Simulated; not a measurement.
# C3H2LiNa: what the fields show

Input file:

```
crystal:
  periodic: [false, false, false]
  atoms:
    - {symbol: C, position_ang: [0.811193, -0.001581, 1.484818]}
    - {symbol: C, position_ang: [0.266723, 1.272326, 1.700352]}
    - {symbol: C, position_ang: [-0.501618, 2.269313, 1.518699]}
    - {symbol: Li, position_ang: [-0.816432, 0.663860, 0.222373]}
    - {symbol: Na, position_ang: [-0.314757, 4.072670, 2.804326]}
    - {symbol: H, position_ang: [1.811513, -0.065945, 1.052544]}
    - {symbol: H, position_ang: [0.610418, -0.777776, 2.225668]}
basis:
  gaussian: {orbitals: def2-TZVPD}
hamiltonian: {xc: {name: PBE0}}
output: {forces: true, orbitals: {seedname: orbitals}}
```

Command:

```sh
dft run input.yaml --threads 2 --pin off --max-ram 4350MiB --events-out events.jsonl --progress --plain --runs-dir runs
```

Geometry: B3LYP/6-31G*.

The calculation used isolated molecule in a Gaussian basis; Kohn-Sham density functional theory, functional PBE0.

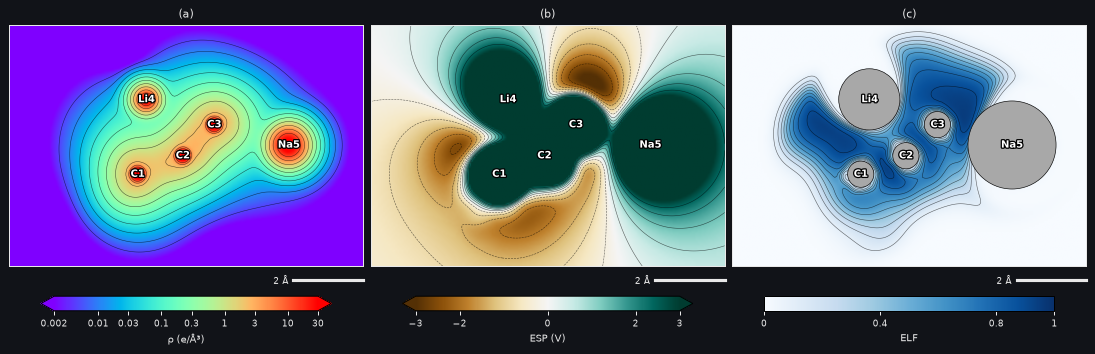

Figure 1. (a) electron density; (b) molecular electrostatic potential; (c) electron localisation function on the plane of atoms C1, Li4 and C3. Grey discs cover the atomic cores in the ELF map.

Question: What do the fields say about this system?

Answer:
- Atoms in the plane: C, Li and Na.
- C–C (1.27 Å): ρ at the midpoint is about 2.6 e/Å³; the ELF peaks at about 0.90 between the atoms: a multiple bond.
- C–Li (1.93 Å): ρ at the midpoint is about 0.38 e/Å³; the ELF peaks at about 0.60 in the valence shell of C, 0.7 Å from its nucleus, and is about 0.40 at the midpoint.
- C–Na (2.22 Å): ρ is about 0.29 e/Å³ halfway; the ELF peaks at about 0.90 in the valence shell of C, 0.8 Å from its nucleus, and is about 0.40 at the midpoint.
- C–C (1.40 Å): the density is about 2 e/Å³ at the midpoint; the ELF peaks at about 0.90 between the atoms; localised, covalent bonding.
- C–Li (2.09 Å): ρ is about 0.41 e/Å³ halfway; the ELF peaks at about 0.80 in the valence shell of C, 0.8 Å from its nucleus, and is about 0.65 at the midpoint.
- In this plane, outside the dense part of the molecule, the potential is most negative (−3.2 V) near C3.

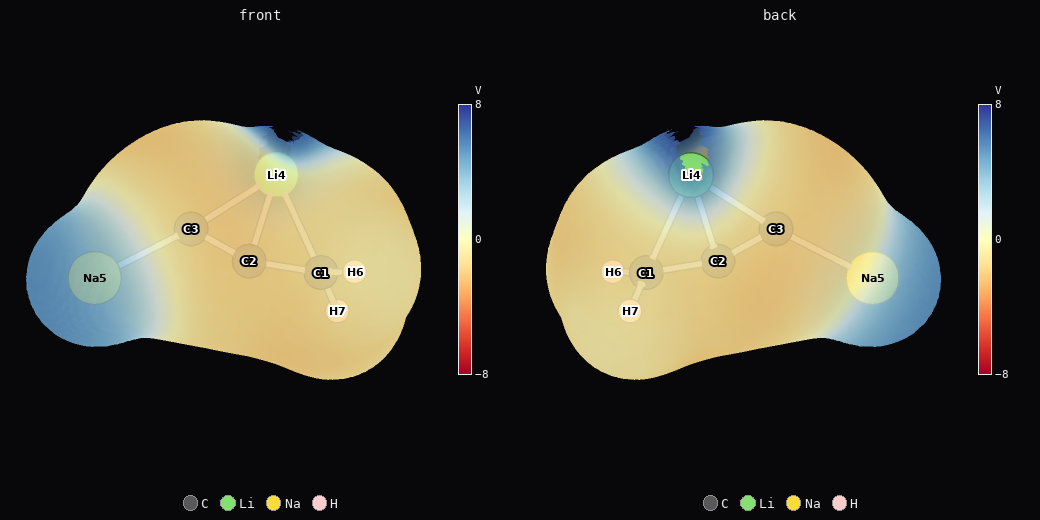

Figure 2. The electrostatic potential painted on the density surface at 0.002 e/bohr³, seen from the front and from behind; red is negative and blue positive.

Question: Describe the electrostatic potential map.

Answer: The most negative region (about −2.0 V) lies over the π face of C2 and C3, the most positive (about +6.6 V) over Li4.

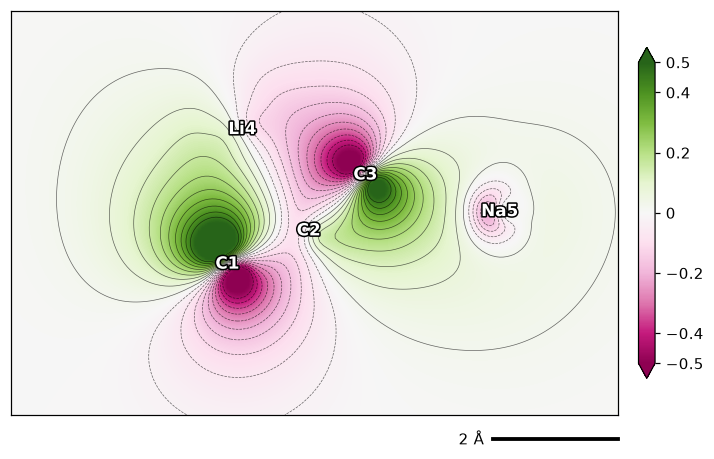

Figure 3. The HOMO on the plane of atoms C2, C1 and Li4 (values in Å⁻³ᐟ²; the overall sign is arbitrary).

Question: Where does this orbital lie, and at what energy?

Answer: It lies mainly on C1 (about 40 %), C3 (about 25 %), C2 (about 10 %), Li4 (about 10 %) and Na5 (about 5 %). Its energy is −3.75 eV.

Run time: the run behind this (7 atoms in its input) took 9.6 s of wall time on 2 threads of Intel Xeon at 2.5 GHz (Skylake/Cascade Lake). The host was shared with other jobs. The program was a development build.
